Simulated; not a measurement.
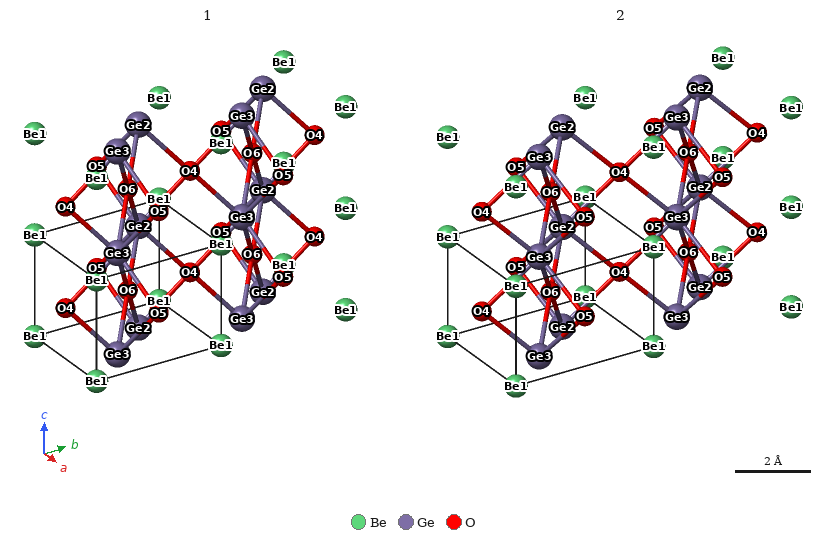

Two geometries of crystalline BeGe$_{2}$O$_{3}$ (built on the YB2Ru3-191 type type), drawn at one scale. One is the start of a relaxation, the other its converged end. A ball-and-stick model of the cell of the calculation, repeated 1 × 2 × 2 with one cell outlined, seen slightly off an axis.

Method: DFT, PBEsol, plane waves, PAW. Set-up: plane-wave cutoff 420 eV; k-point mesh 6 × 6 × 8; occupations fermi dirac; smearing width 0.03 eV; no spin polarisation; cell and atoms relaxed; force threshold 0.01 eV/Å; at most 120 steps.

Q: Which one is relaxed?

A: Structure 2 is the relaxed one. After 8 accepted moves (11 points after the start) the energy has fallen by 165 meV per atom. All forces vanish by symmetry, so only the cell relaxes. The pressure goes from 23.10 to 0.00 GPa. At 3 points the geometry stayed and the basis and grid were re-selected for the new cell (energy shift of 21.4 meV per atom at most each time). The atoms keep their places relative to the cell (all moves are under 0.005 Å). Cell: a = b 5.067 → 5.601 Å (+10.5 %), c 2.796 → 2.746 Å (−1.8 %). Volume +20.0 %. Near-neighbour distances that change, for instance: Ge2–O4 2.024 → 2.121 Å. Among the angles between lasting bonds that change: Ge2–O6–Ge3 92.6° → 99.3°, O4–Ge2–O4 87.4° → 80.7°, Ge2–O6–Ge2 87.4° → 80.7°. The space group stays P6/mmm (No. 191).

Timing: a run of the PBEsol relaxation behind this (6 atoms in its input) needed 26 s (wall time) on 2 threads of Arm Neoverse V1, with a peak memory of 0.39 GiB. Launch command: `dft run input.yaml --threads 2 --pin off --max-ram 2211MiB --backend cpu --events-out ev --progress --plain --runs-dir out`. The host was shared, and the program was a development build.
